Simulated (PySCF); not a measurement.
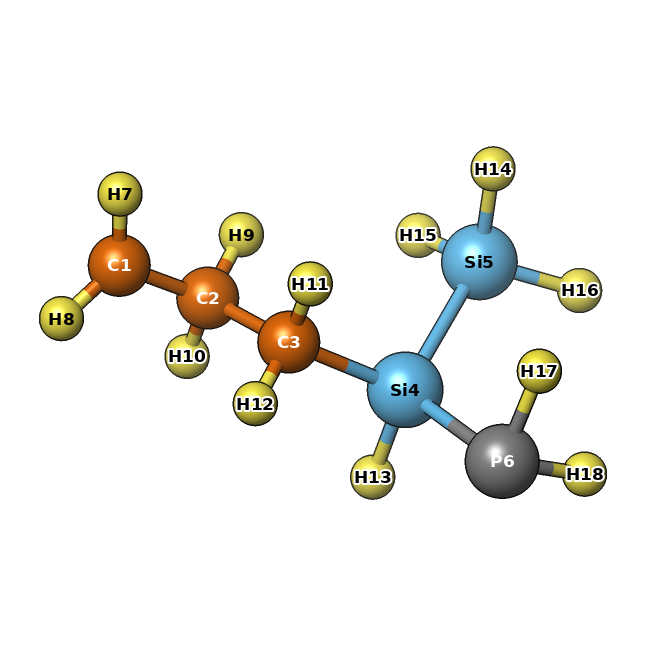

Charge 0, doublet. Computed geometry: GFN2-xTB optimisation. No frequency run is at hand to confirm it as a minimum. Properties computed with UKS B3LYP, pcH-1 on C H P Si, non-relativistic (PySCF 2.14.0).

Give the isotropic hyperfine couplings (Fermi-contact term alone) of C1, C2, C3, Si4, Si5, P6, H7, H8, H9, H10, H11, H12, H13, H14, H15, H16, H17, H18.

```
atom  isotope  a_iso (MHz)
  C1      13C         99.1
  C2      13C        −30.5
  C3      13C         93.6
 Si4     29Si        −15.6
 Si5     29Si         −1.1
  P6      31P         10.3
  H7       1H        −60.4
  H8       1H        −60.8
  H9       1H         34.9
 H10       1H         26.4
 H11       1H         −3.0
 H12       1H         −3.0
 H13       1H         −0.8
 H14       1H          0.1
 H15       1H          0.1
 H16       1H          2.4
 H17       1H          0.0
 H18       1H          4.1
```

The geometry is semi-empirical. Around P, Si such bond lengths and angles can be off by a tenth of an ångström or more and by several degrees, and values that hang on the shape move with them.

Time and hardware: the PySCF run behind this (18 atoms in its input) took 96 s of wall time on one thread of Arm Neoverse V2, with a peak memory of 1 GiB. The host was shared with other jobs.
